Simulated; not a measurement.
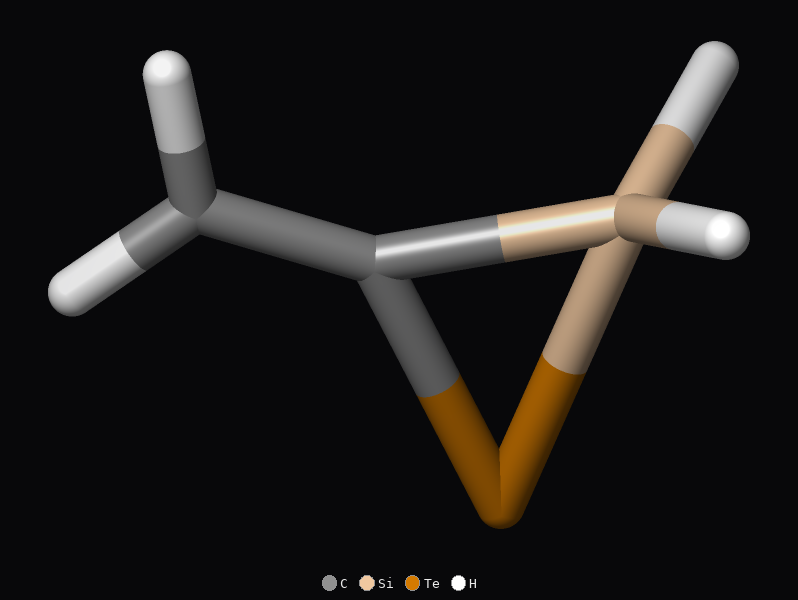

The structure as it stands in the input.

Input:

```yaml
crystal:
  periodic: [false, false, false]
  atoms:
    - {symbol: C, position_ang: [-0.875682, 1.284066, -0.340482]}
    - {symbol: C, position_ang: [-0.205508, 0.145516, -0.312176]}
    - {symbol: Si, position_ang: [0.850552, -1.044242, 0.560494]}
    - {symbol: Te, position_ang: [0.106227, -1.438743, -1.744054]}
    - {symbol: H, position_ang: [-1.436333, 1.622284, -1.205660]}
    - {symbol: H, position_ang: [-0.882577, 1.932593, 0.532007]}
    - {symbol: H, position_ang: [2.269932, -0.699756, 0.804124]}
    - {symbol: H, position_ang: [0.265489, -1.858917, 1.649846]}
basis:
  gaussian: {orbitals: def2-SVP}
hamiltonian: {xc: {name: BLYP}, dispersion: d4}
md: {timestep: 0.5 fs, n_steps: 50, ensemble: nve, temperature: 1000, initial_velocities: maxwell_boltzmann, seed: 752}
```

Command:

```sh
dft run in.yaml --threads 2 --pin off --events-out ev --progress --plain --max-ram 4352MiB
```

Output (its end):

```
mean field -17301.46833325 eV, -635.8172338904 hartree, gradient 2.4e-5 eV, S^2 0.000000; 1 other end points of the search recorded, 0 dependent functions left out
the calculation of the forces begins
reference -17301.46865656 eV, -635.8172457718 hartree; 27, 27 occupied and 65, 65 virtual orbitals, 1064 factors
md step    50: t =    25.00 fs  T =   410.9 K  F+E_penalty+E_count = -17301.94918770 eV  E_kin = 0.318686 eV  conserved = -17301.63050168 eV  (31 SCF iters, 3 dispersion substeps)
Total energy: -17301.94951101 eV, -635.8349168470 hartree
Atom 0 at    -0.766502     1.321180    -0.341565 Å, force    -1.438227    -0.099364    -0.775429 eV/Å
Atom 1 at    -0.348339     0.057578    -0.138579 Å, force     1.125244    -0.248996    -0.631437 eV/Å
Atom 2 at     0.916277    -0.969907     0.812063 Å, force    -1.280890     0.235240    -1.627648 eV/Å
Atom 3 at     0.091691    -1.454694    -1.817441 Å, force     0.160565     0.204006     1.784623 eV/Å
Atom 4 at    -1.323357     1.642593    -1.301613 Å, force     0.897403    -0.326782     1.156081 eV/Å
Atom 5 at    -0.829073     2.011766     0.510894 Å, force     0.113017     0.267333     0.100196 eV/Å
Atom 6 at     2.269385    -0.373685     0.743503 Å, force     0.273096    -0.044556     0.302918 eV/Å
Atom 7 at     0.509321    -1.730765     2.052563 Å, force     0.149793     0.013118    -0.309304 eV/Å
Dipole moment:     0.108986     0.154158     0.339296 e Å
```

The calculation finished and met its thresholds.

Cost: the run behind this (8 atoms in its input) took 52 s (wall time) on 2 threads of AMD EPYC 9B14. The host was shared with other jobs. The program was a development build.
